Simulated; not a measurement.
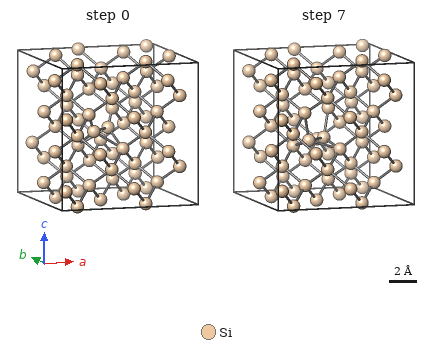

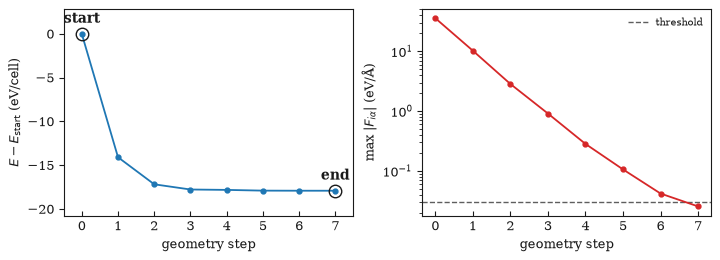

First and last geometry of a relaxation of a defect cell of composition Si₆₅ (cell charge −2), with the history of the run. A ball-and-stick model of the cell of the calculation (origin shifted), seen slightly off an axis.

Computed with an electronic-structure code, DFT, PBEsol, PAW, plane waves. Settings: plane-wave cutoff 420 eV; k-point mesh 1 × 1 × 1; mesh shifted by (0.25, 0.25, 0.25); no spin polarisation; atoms relaxed in a fixed cell; force threshold 0.03 eV/Å; at most 80 steps.

Read the history and describe the run.

Answer. It converged. The energy falls by 17.914 eV per cell of the calculation in 7 geometry steps. Largest force component: 36 eV/Å at the start, 0.025 eV/Å at the end. The largest move is that of a Si atom, 0.76 Å along −c. The lattice vectors keep their values. Some distances before and after: Si–Si 1.529 → 2.284 Å, Si–Si 1.572 → 2.311 Å, Si–Si 3.423 → 2.850 Å, Si–Si 3.418 → 2.869 Å. Among the angles between lasting bonds that change: Si–Si–Si 134.8° → 115.4°, Si–Si–Si 132.6° → 113.7°, Si–Si–Si 92.7° → 111.2°.

```json
{"step": "0", "E − E(0), meV/atom": "0.00", "largest force component, eV/Å": "35.7606"}
{"step": "1", "E − E(0), meV/atom": "-216.75", "largest force component, eV/Å": "10.2261"}
{"step": "2", "E − E(0), meV/atom": "-264.31", "largest force component, eV/Å": "2.8404"}
{"step": "3", "E − E(0), meV/atom": "-273.45", "largest force component, eV/Å": "0.9102"}
{"step": "4", "E − E(0), meV/atom": "-274.14", "largest force component, eV/Å": "0.2825"}
{"step": "5", "E − E(0), meV/atom": "-275.43", "largest force component, eV/Å": "0.1058"}
{"step": "6", "E − E(0), meV/atom": "-275.58", "largest force component, eV/Å": "0.0418"}
{"step": "7", "E − E(0), meV/atom": "-275.60", "largest force component, eV/Å": "0.0255"}
```

Limits of the set-up: the cell is charged, on a uniform background, and energies carry no finite-size correction.
